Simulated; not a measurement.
# Molecular dynamics of SiH4F (part 1 of 5)

SiH4F, multiplicity 2, computed with UKS B3LYP/6-31G*.

It belongs to a series of runs on one base structure; here: dynamics from the highest image of the converged band. Figures and captions count atoms from 1; the log counts them from 0 in places.

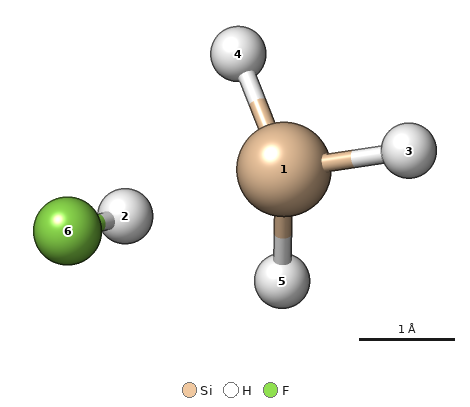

Fig. 1: The structure as given in the input (ball-and-stick view, seen at a tilt; atoms are numbered from 1 in the order of the input). Bond lengths as drawn: F–H 0.94 Å and H–Si 1.49 Å.

Input:
```yaml
crystal:
  periodic: [false, false, false]
  atoms:
    - { symbol: Si, position_ang: [0.000227, -0.001316, -0.286084] }
    - { symbol: H, position_ang: [0.001152, -0.009376, 2.329831] }
    - { symbol: H, position_ang: [1.423952, 0.000227, -0.710728] }
    - { symbol: H, position_ang: [-0.711483, 1.233196, -0.706469] }
    - { symbol: H, position_ang: [-0.711584, -1.232619, -0.715687] }
    - { symbol: F, position_ang: [-0.000865, 0.009888, 3.270538] }
magnetization:
  spin_polarized: true
  initial_magnetization: 1
basis:
  gaussian: { orbitals: "6-31G*" }
hamiltonian:
  xc: b3lyp
md:
  timestep: 0.5
  n_steps: 200
  ensemble: nve
  temperature: 100.0
  initial_velocities: maxwell_boltzmann
  seed: 5394
```

Run as:
```bash
dft run input.yaml --threads 1 --pin off --max-ram 2048MiB --backend cpu --events-out ev --progress --plain --runs-dir out
```

What the program printed:
```
Engine: dft, aarch64-unknown-linux-gnu
Functional definition: B3LYP
  parameter a0 = 0.2
  parameter ax = 0.72
  parameter ac = 0.81
  exchange = (1 - a0 - ax)*slater_x + ax*b88_x + a0*exact_x
  correlation = (1 - ac)*vwn_rpa_c + ac*lyp_c
441 factors; integrals over basis functions are off by at most 7.4e-4 eV
mean field evaluation 1: about -10655.9422 eV, gradient 2.2e1 eV
mean field evaluation 2: about -10655.0815 eV, gradient 2.9e1 eV
mean field evaluation 4: about -10657.4801 eV, gradient 2.3e-1 eV
mean field evaluation 8: about -10657.4857 eV, gradient 3.9e-3 eV
mean field -10657.48573062 eV, -391.6553766969 hartree, gradient 4.1e-5 eV, S^2 0.751451; 0 other end points of the search recorded, 0 dependent functions left out
the calculation of the forces begins
reference -10657.48592641 eV, -391.6553838921 hartree; 14, 13 occupied and 28, 29 virtual orbitals, 441 factors
md step     0: t =     0.00 fs  T =   100.0 K  F+E_penalty+E_count = -10657.48573062 eV  E_kin = 0.051704 eV  conserved = -10657.43402662 eV  (23 SCF iters)
these checks for a lower state are left out or cut short: starts, cluster_reference, orbital_swaps, neighbouring_geometries, increment
441 factors; integrals over basis functions are off by at most 7.3e-4 eV
mean field evaluation 16: about -10657.4850 eV, gradient 1.7e-1 eV
mean field -10657.48524669 eV, -391.6553589129 hartree, gradient 2.1e-5 eV, S^2 0.751443; 0 other end points of the search recorded, 0 dependent functions left out
the calculation of the forces begins
reference -10657.48544245 eV, -391.6553661068 hartree; 14, 13 occupied and 28, 29 virtual orbitals, 441 factors
md step     1: t =     0.50 fs  T =    99.1 K  F+E_penalty+E_count = -10657.48524669 eV  E_kin = 0.051224 eV  conserved = -10657.43402274 eV  (22 SCF iters)
[... from here on the SCF iterations and repeated set-up lines of each step are left out, up to the last step ...]
md step     2: t =     1.00 fs  T =    96.4 K  F+E_penalty+E_count = -10657.48385294 eV  E_kin = 0.049844 eV  conserved = -10657.43400943 eV  (22 SCF iters)
md step     3: t =     1.50 fs  T =    92.4 K  F+E_penalty+E_count = -10657.48176369 eV  E_kin = 0.047774 eV  conserved = -10657.43398992 eV  (22 SCF iters)
md step     4: t =     2.00 fs  T =    87.7 K  F+E_penalty+E_count = -10657.47929202 eV  E_kin = 0.045324 eV  conserved = -10657.43396823 eV  (22 SCF iters)
md step     5: t =     2.50 fs  T =    82.8 K  F+E_penalty+E_count = -10657.47678487 eV  E_kin = 0.042836 eV  conserved = -10657.43394849 eV  (23 SCF iters)
md step     6: t =     3.00 fs  T =    78.6 K  F+E_penalty+E_count = -10657.47455833 eV  E_kin = 0.040625 eV  conserved = -10657.43393382 eV  (23 SCF iters)
md step     7: t =     3.50 fs  T =    75.3 K  F+E_penalty+E_count = -10657.47284794 eV  E_kin = 0.038922 eV  conserved = -10657.43392592 eV  (23 SCF iters)
md step     8: t =     4.00 fs  T =    73.2 K  F+E_penalty+E_count = -10657.47178127 eV  E_kin = 0.037856 eV  conserved = -10657.43392505 eV  (23 SCF iters)
md step     9: t =     4.50 fs  T =    72.4 K  F+E_penalty+E_count = -10657.47137331 eV  E_kin = 0.037443 eV  conserved = -10657.43393036 eV  (23 SCF iters)
md step    10: t =     5.00 fs  T =    72.7 K  F+E_penalty+E_count = -10657.47153916 eV  E_kin = 0.037599 eV  conserved = -10657.43394046 eV  (23 SCF iters)
md step    11: t =     5.50 fs  T =    73.8 K  F+E_penalty+E_count = -10657.47211643 eV  E_kin = 0.038163 eV  conserved = -10657.43395375 eV  (23 SCF iters)
md step    12: t =     6.00 fs  T =    75.3 K  F+E_penalty+E_count = -10657.47289075 eV  E_kin = 0.038922 eV  conserved = -10657.43396861 eV  (23 SCF iters)
md step    13: t =     6.50 fs  T =    76.7 K  F+E_penalty+E_count = -10657.47362258 eV  E_kin = 0.039639 eV  conserved = -10657.43398321 eV  (22 SCF iters)
md step    14: t =     7.00 fs  T =    77.5 K  F+E_penalty+E_count = -10657.47407698 eV  E_kin = 0.040082 eV  conserved = -10657.43399537 eV  (22 SCF iters)
md step    15: t =     7.50 fs  T =    77.5 K  F+E_penalty+E_count = -10657.47405891 eV  E_kin = 0.040056 eV  conserved = -10657.43400262 eV  (22 SCF iters)
md step    16: t =     8.00 fs  T =    76.3 K  F+E_penalty+E_count = -10657.47345241 eV  E_kin = 0.039450 eV  conserved = -10657.43400271 eV  (22 SCF iters)
md step    17: t =     8.50 fs  T =    74.0 K  F+E_penalty+E_count = -10657.47225583 eV  E_kin = 0.038261 eV  conserved = -10657.43399440 eV  (22 SCF iters)
md step    18: t =     9.00 fs  T =    70.8 K  F+E_penalty+E_count = -10657.47060065 eV  E_kin = 0.036622 eV  conserved = -10657.43397819 eV  (22 SCF iters)
md step    19: t =     9.50 fs  T =    67.3 K  F+E_penalty+E_count = -10657.46874234 eV  E_kin = 0.034786 eV  conserved = -10657.43395672 eV  (22 SCF iters)
md step    20: t =    10.00 fs  T =    64.0 K  F+E_penalty+E_count = -10657.46701879 eV  E_kin = 0.033085 eV  conserved = -10657.43393426 eV  (24 SCF iters)
md step    21: t =    10.50 fs  T =    61.6 K  F+E_penalty+E_count = -10657.46578270 eV  E_kin = 0.031867 eV  conserved = -10657.43391580 eV  (23 SCF iters)
md step    22: t =    11.00 fs  T =    60.8 K  F+E_penalty+E_count = -10657.46532353 eV  E_kin = 0.031418 eV  conserved = -10657.43390565 eV  (23 SCF iters)
md step    23: t =    11.50 fs  T =    61.7 K  F+E_penalty+E_count = -10657.46580002 eV  E_kin = 0.031894 eV  conserved = -10657.43390623 eV  (22 SCF iters)
md step    24: t =    12.00 fs  T =    64.4 K  F+E_penalty+E_count = -10657.46720214 eV  E_kin = 0.033285 eV  conserved = -10657.43391742 eV  (22 SCF iters)
md step    25: t =    12.50 fs  T =    68.5 K  F+E_penalty+E_count = -10657.46935318 eV  E_kin = 0.035417 eV  conserved = -10657.43393659 eV  (23 SCF iters)
md step    26: t =    13.00 fs  T =    73.5 K  F+E_penalty+E_count = -10657.47195069 eV  E_kin = 0.037991 eV  conserved = -10657.43395942 eV  (23 SCF iters)
md step    27: t =    13.50 fs  T =    78.6 K  F+E_penalty+E_count = -10657.47463415 eV  E_kin = 0.040653 eV  conserved = -10657.43398113 eV  (22 SCF iters)
md step    28: t =    14.00 fs  T =    83.3 K  F+E_penalty+E_count = -10657.47705934 eV  E_kin = 0.043062 eV  conserved = -10657.43399778 eV  (21 SCF iters)
md step    29: t =    14.50 fs  T =    86.9 K  F+E_penalty+E_count = -10657.47896030 eV  E_kin = 0.044953 eV  conserved = -10657.43400708 eV  (22 SCF iters)
md step    30: t =    15.00 fs  T =    89.3 K  F+E_penalty+E_count = -10657.48018603 eV  E_kin = 0.046177 eV  conserved = -10657.43400854 eV  (22 SCF iters)
md step    31: t =    15.50 fs  T =    90.3 K  F+E_penalty+E_count = -10657.48070915 eV  E_kin = 0.046706 eV  conserved = -10657.43400305 eV  (22 SCF iters)
md step    32: t =    16.00 fs  T =    90.2 K  F+E_penalty+E_count = -10657.48061283 eV  E_kin = 0.046621 eV  conserved = -10657.43399227 eV  (22 SCF iters)
md step    33: t =    16.50 fs  T =    89.1 K  F+E_penalty+E_count = -10657.48006536 eV  E_kin = 0.046087 eV  conserved = -10657.43397811 eV  (22 SCF iters)
md step    34: t =    17.00 fs  T =    87.7 K  F+E_penalty+E_count = -10657.47929007 eV  E_kin = 0.045328 eV  conserved = -10657.43396255 eV  (22 SCF iters)
md step    35: t =    17.50 fs  T =    86.2 K  F+E_penalty+E_count = -10657.47853347 eV  E_kin = 0.044586 eV  conserved = -10657.43394771 eV  (22 SCF iters)
md step    36: t =    18.00 fs  T =    85.3 K  F+E_penalty+E_count = -10657.47803115 eV  E_kin = 0.044095 eV  conserved = -10657.43393588 eV  (22 SCF iters)
md step    37: t =    18.50 fs  T =    85.2 K  F+E_penalty+E_count = -10657.47797143 eV  E_kin = 0.044042 eV  conserved = -10657.43392926 eV  (22 SCF iters)
md step    38: t =    19.00 fs  T =    86.1 K  F+E_penalty+E_count = -10657.47846019 eV  E_kin = 0.044531 eV  conserved = -10657.43392953 eV  (22 SCF iters)
md step    39: t =    19.50 fs  T =    88.1 K  F+E_penalty+E_count = -10657.47949423 eV  E_kin = 0.045557 eV  conserved = -10657.43393729 eV  (22 SCF iters)
md step    40: t =    20.00 fs  T =    90.9 K  F+E_penalty+E_count = -10657.48095152 eV  E_kin = 0.047000 eV  conserved = -10657.43395170 eV  (22 SCF iters)
md step    41: t =    20.50 fs  T =    94.1 K  F+E_penalty+E_count = -10657.48260496 eV  E_kin = 0.048635 eV  conserved = -10657.43397036 eV  (22 SCF iters)
md step    42: t =    21.00 fs  T =    97.0 K  F+E_penalty+E_count = -10657.48416042 eV  E_kin = 0.050171 eV  conserved = -10657.43398968 eV  (24 SCF iters)
md step    43: t =    21.50 fs  T =    99.2 K  F+E_penalty+E_count = -10657.48531374 eV  E_kin = 0.051308 eV  conserved = -10657.43400559 eV  (21 SCF iters)
md step    44: t =    22.00 fs  T =   100.2 K  F+E_penalty+E_count = -10657.48581505 eV  E_kin = 0.051801 eV  conserved = -10657.43401454 eV  (23 SCF iters)
md step    45: t =    22.50 fs  T =    99.6 K  F+E_penalty+E_count = -10657.48552523 eV  E_kin = 0.051511 eV  conserved = -10657.43401430 eV  (23 SCF iters)
md step    46: t =    23.00 fs  T =    97.6 K  F+E_penalty+E_count = -10657.48445059 eV  E_kin = 0.050446 eV  conserved = -10657.43400462 eV  (22 SCF iters)
md step    47: t =    23.50 fs  T =    94.3 K  F+E_penalty+E_count = -10657.48274615 eV  E_kin = 0.048759 eV  conserved = -10657.43398734 eV  (22 SCF iters)
md step    48: t =    24.00 fs  T =    90.4 K  F+E_penalty+E_count = -10657.48068683 eV  E_kin = 0.046721 eV  conserved = -10657.43396584 eV  (22 SCF iters)
md step    49: t =    24.50 fs  T =    86.4 K  F+E_penalty+E_count = -10657.47861415 eV  E_kin = 0.044670 eV  conserved = -10657.43394420 eV  (22 SCF iters)
md step    50: t =    25.00 fs  T =    83.1 K  F+E_penalty+E_count = -10657.47687200 eV  E_kin = 0.042946 eV  conserved = -10657.43392627 eV  (22 SCF iters)
md step    51: t =    25.50 fs  T =    80.9 K  F+E_penalty+E_count = -10657.47574601 eV  E_kin = 0.041831 eV  conserved = -10657.43391495 eV  (22 SCF iters)
md step    52: t =    26.00 fs  T =    80.3 K  F+E_penalty+E_count = -10657.47541773 eV  E_kin = 0.041506 eV  conserved = -10657.43391184 eV  (22 SCF iters)
md step    53: t =    26.50 fs  T =    81.3 K  F+E_penalty+E_count = -10657.47593956 eV  E_kin = 0.042022 eV  conserved = -10657.43391709 eV  (22 SCF iters)
md step    54: t =    27.00 fs  T =    83.8 K  F+E_penalty+E_count = -10657.47723174 eV  E_kin = 0.043302 eV  conserved = -10657.43392962 eV  (22 SCF iters)
md step    55: t =    27.50 fs  T =    87.3 K  F+E_penalty+E_count = -10657.47909949 eV  E_kin = 0.045152 eV  conserved = -10657.43394723 eV  (22 SCF iters)
md step    56: t =    28.00 fs  T =    91.5 K  F+E_penalty+E_count = -10657.48126710 eV  E_kin = 0.047300 eV  conserved = -10657.43396695 eV  (22 SCF iters)
md step    57: t =    28.50 fs  T =    95.6 K  F+E_penalty+E_count = -10657.48342404 eV  E_kin = 0.049439 eV  conserved = -10657.43398546 eV  (22 SCF iters)
md step    58: t =    29.00 fs  T =    99.2 K  F+E_penalty+E_count = -10657.48527711 eV  E_kin = 0.051278 eV  conserved = -10657.43399954 eV  (22 SCF iters)
md step    59: t =    29.50 fs  T =   101.7 K  F+E_penalty+E_count = -10657.48660139 eV  E_kin = 0.052595 eV  conserved = -10657.43400654 eV  (22 SCF iters)
md step    60: t =    30.00 fs  T =   103.0 K  F+E_penalty+E_count = -10657.48728188 eV  E_kin = 0.053277 eV  conserved = -10657.43400498 eV  (23 SCF iters)
md step    61: t =    30.50 fs  T =   103.2 K  F+E_penalty+E_count = -10657.48733799 eV  E_kin = 0.053343 eV  conserved = -10657.43399485 eV  (23 SCF iters)
md step    62: t =    31.00 fs  T =   102.4 K  F+E_penalty+E_count = -10657.48692420 eV  E_kin = 0.052946 eV  conserved = -10657.43397783 eV  (23 SCF iters)
md step    63: t =    31.50 fs  T =   101.2 K  F+E_penalty+E_count = -10657.48630371 eV  E_kin = 0.052347 eV  conserved = -10657.43395721 eV  (23 SCF iters)
md step    64: t =    32.00 fs  T =   100.3 K  F+E_penalty+E_count = -10657.48579721 eV  E_kin = 0.051860 eV  conserved = -10657.43393727 eV  (24 SCF iters)
md step    65: t =    32.50 fs  T =   100.2 K  F+E_penalty+E_count = -10657.48571580 eV  E_kin = 0.051793 eV  conserved = -10657.43392235 eV  (23 SCF iters)
md step    66: t =    33.00 fs  T =   101.3 K  F+E_penalty+E_count = -10657.48629339 eV  E_kin = 0.052378 eV  conserved = -10657.43391569 eV  (23 SCF iters)
md step    67: t =    33.50 fs  T =   103.9 K  F+E_penalty+E_count = -10657.48763596 eV  E_kin = 0.053717 eV  conserved = -10657.43391858 eV  (23 SCF iters)
md step    68: t =    34.00 fs  T =   107.9 K  F+E_penalty+E_count = -10657.48970114 eV  E_kin = 0.055771 eV  conserved = -10657.43393006 eV  (23 SCF iters)
md step    69: t =    34.50 fs  T =   112.9 K  F+E_penalty+E_count = -10657.49231235 eV  E_kin = 0.058365 eV  conserved = -10657.43394741 eV  (23 SCF iters)
md step    70: t =    35.00 fs  T =   118.4 K  F+E_penalty+E_count = -10657.49520111 eV  E_kin = 0.061234 eV  conserved = -10657.43396701 eV  (23 SCF iters)
md step    71: t =    35.50 fs  T =   123.9 K  F+E_penalty+E_count = -10657.49806340 eV  E_kin = 0.064078 eV  conserved = -10657.43398528 eV  (23 SCF iters)
md step    72: t =    36.00 fs  T =   128.8 K  F+E_penalty+E_count = -10657.50061501 eV  E_kin = 0.066616 eV  conserved = -10657.43399949 eV  (23 SCF iters)
md step    73: t =    36.50 fs  T =   132.7 K  F+E_penalty+E_count = -10657.50263467 eV  E_kin = 0.068627 eV  conserved = -10657.43400793 eV  (23 SCF iters)
md step    74: t =    37.00 fs  T =   135.3 K  F+E_penalty+E_count = -10657.50399060 eV  E_kin = 0.069981 eV  conserved = -10657.43400987 eV  (23 SCF iters)
md step    75: t =    37.50 fs  T =   136.6 K  F+E_penalty+E_count = -10657.50465164 eV  E_kin = 0.070646 eV  conserved = -10657.43400534 eV  (23 SCF iters)
md step    76: t =    38.00 fs  T =   136.7 K  F+E_penalty+E_count = -10657.50468642 eV  E_kin = 0.070691 eV  conserved = -10657.43399497 eV  (23 SCF iters)
md step    77: t =    38.50 fs  T =   135.9 K  F+E_penalty+E_count = -10657.50425307 eV  E_kin = 0.070273 eV  conserved = -10657.43397996 eV  (23 SCF iters)
md step    78: t =    39.00 fs  T =   134.6 K  F+E_penalty+E_count = -10657.50358012 eV  E_kin = 0.069618 eV  conserved = -10657.43396219 eV  (23 SCF iters)
md step    79: t =    39.50 fs  T =   133.4 K  F+E_penalty+E_count = -10657.50293705 eV  E_kin = 0.068993 eV  conserved = -10657.43394430 eV  (23 SCF iters)
md step    80: t =    40.00 fs  T =   132.8 K  F+E_penalty+E_count = -10657.50259366 eV  E_kin = 0.068664 eV  conserved = -10657.43392949 eV  (23 SCF iters)
md step    81: t =    40.50 fs  T =   133.2 K  F+E_penalty+E_count = -10657.50277105 eV  E_kin = 0.068850 eV  conserved = -10657.43392103 eV  (23 SCF iters)
md step    82: t =    41.00 fs  T =   134.7 K  F+E_penalty+E_count = -10657.50359218 eV  E_kin = 0.069671 eV  conserved = -10657.43392136 eV  (23 SCF iters)
md step    83: t =    41.50 fs  T =   137.5 K  F+E_penalty+E_count = -10657.50504533 eV  E_kin = 0.071114 eV  conserved = -10657.43393119 eV  (23 SCF iters)
md step    84: t =    42.00 fs  T =   141.2 K  F+E_penalty+E_count = -10657.50697443 eV  E_kin = 0.073026 eV  conserved = -10657.43394889 eV  (23 SCF iters)
md step    85: t =    42.50 fs  T =   145.3 K  F+E_penalty+E_count = -10657.50910510 eV  E_kin = 0.075134 eV  conserved = -10657.43397065 eV  (24 SCF iters)
md step    86: t =    43.00 fs  T =   149.1 K  F+E_penalty+E_count = -10657.51110418 eV  E_kin = 0.077113 eV  conserved = -10657.43399138 eV  (23 SCF iters)
md step    87: t =    43.50 fs  T =   152.1 K  F+E_penalty+E_count = -10657.51265812 eV  E_kin = 0.078652 eV  conserved = -10657.43400623 eV  (23 SCF iters)
md step    88: t =    44.00 fs  T =   153.8 K  F+E_penalty+E_count = -10657.51354802 eV  E_kin = 0.079536 eV  conserved = -10657.43401190 eV  (23 SCF iters)
md step    89: t =    44.50 fs  T =   154.1 K  F+E_penalty+E_count = -10657.51369985 eV  E_kin = 0.079692 eV  conserved = -10657.43400754 eV  (23 SCF iters)
md step    90: t =    45.00 fs  T =   153.2 K  F+E_penalty+E_count = -10657.51319658 eV  E_kin = 0.079202 eV  conserved = -10657.43399472 eV  (23 SCF iters)
md step    91: t =    45.50 fs  T =   151.4 K  F+E_penalty+E_count = -10657.51225235 eV  E_kin = 0.078276 eV  conserved = -10657.43397680 eV  (23 SCF iters)
md step    92: t =    46.00 fs  T =   149.3 K  F+E_penalty+E_count = -10657.51115893 eV  E_kin = 0.077201 eV  conserved = -10657.43395779 eV  (23 SCF iters)
md step    93: t =    46.50 fs  T =   147.5 K  F+E_penalty+E_count = -10657.51022200 eV  E_kin = 0.076281 eV  conserved = -10657.43394131 eV  (23 SCF iters)
md step    94: t =    47.00 fs  T =   146.6 K  F+E_penalty+E_count = -10657.50970375 eV  E_kin = 0.075774 eV  conserved = -10657.43392981 eV  (23 SCF iters)
md step    95: t =    47.50 fs  T =   146.7 K  F+E_penalty+E_count = -10657.50978372 eV  E_kin = 0.075859 eV  conserved = -10657.43392440 eV  (23 SCF iters)
md step    96: t =    48.00 fs  T =   148.2 K  F+E_penalty+E_count = -10657.51054149 eV  E_kin = 0.076616 eV  conserved = -10657.43392504 eV  (23 SCF iters)
md step    97: t =    48.50 fs  T =   150.9 K  F+E_penalty+E_count = -10657.51195760 eV  E_kin = 0.078027 eV  conserved = -10657.43393105 eV  (23 SCF iters)
md step    98: t =    49.00 fs  T =   154.7 K  F+E_penalty+E_count = -10657.51392508 eV  E_kin = 0.079984 eV  conserved = -10657.43394157 eV  (23 SCF iters)
md step    99: t =    49.50 fs  T =   159.2 K  F+E_penalty+E_count = -10657.51626459 eV  E_kin = 0.082309 eV  conserved = -10657.43395570 eV  (23 SCF iters)
md step   100: t =    50.00 fs  T =   164.0 K  F+E_penalty+E_count = -10657.51874109 eV  E_kin = 0.084769 eV  conserved = -10657.43397220 eV  (23 SCF iters)
md step   101: t =    50.50 fs  T =   168.5 K  F+E_penalty+E_count = -10657.52108531 eV  E_kin = 0.087096 eV  conserved = -10657.43398918 eV  (23 SCF iters)
md step   102: t =    51.00 fs  T =   172.2 K  F+E_penalty+E_count = -10657.52302539 eV  E_kin = 0.089021 eV  conserved = -10657.43400396 eV  (23 SCF iters)
md step   103: t =    51.50 fs  T =   174.7 K  F+E_penalty+E_count = -10657.52432993 eV  E_kin = 0.090316 eV  conserved = -10657.43401346 eV  (23 SCF iters)
md step   104: t =    52.00 fs  T =   175.7 K  F+E_penalty+E_count = -10657.52485581 eV  E_kin = 0.090841 eV  conserved = -10657.43401509 eV  (23 SCF iters)
md step   105: t =    52.50 fs  T =   175.2 K  F+E_penalty+E_count = -10657.52458716 eV  E_kin = 0.090579 eV  conserved = -10657.43400777 eV  (23 SCF iters)
md step   106: t =    53.00 fs  T =   173.4 K  F+E_penalty+E_count = -10657.52365031 eV  E_kin = 0.089658 eV  conserved = -10657.43399252 eV  (24 SCF iters)
md step   107: t =    53.50 fs  T =   170.8 K  F+E_penalty+E_count = -10657.52229560 eV  E_kin = 0.088323 eV  conserved = -10657.43397241 eV  (23 SCF iters)
md step   108: t =    54.00 fs  T =   168.1 K  F+E_penalty+E_count = -10657.52084743 eV  E_kin = 0.086896 eV  conserved = -10657.43395178 eV  (23 SCF iters)
md step   109: t =    54.50 fs  T =   165.8 K  F+E_penalty+E_count = -10657.51963468 eV  E_kin = 0.085700 eV  conserved = -10657.43393510 eV  (23 SCF iters)
md step   110: t =    55.00 fs  T =   164.4 K  F+E_penalty+E_count = -10657.51891977 eV  E_kin = 0.084994 eV  conserved = -10657.43392576 eV  (23 SCF iters)
md step   111: t =    55.50 fs  T =   164.2 K  F+E_penalty+E_count = -10657.51884536 eV  E_kin = 0.084920 eV  conserved = -10657.43392525 eV  (23 SCF iters)
md step   112: t =    56.00 fs  T =   165.3 K  F+E_penalty+E_count = -10657.51941177 eV  E_kin = 0.085479 eV  conserved = -10657.43393289 eV  (23 SCF iters)
md step   113: t =    56.50 fs  T =   167.4 K  F+E_penalty+E_count = -10657.52048833 eV  E_kin = 0.086542 eV  conserved = -10657.43394629 eV  (23 SCF iters)
md step   114: t =    57.00 fs  T =   170.0 K  F+E_penalty+E_count = -10657.52185181 eV  E_kin = 0.087890 eV  conserved = -10657.43396225 eV  (23 SCF iters)
```

Run time: the B3LYP/6-31G* dynamics run behind this (6 atoms in its input) needed 4.4 min on one thread of Arm Neoverse V2, with a peak memory of 0.098 GiB. The host was shared, so the time is rough. The program was a development build.
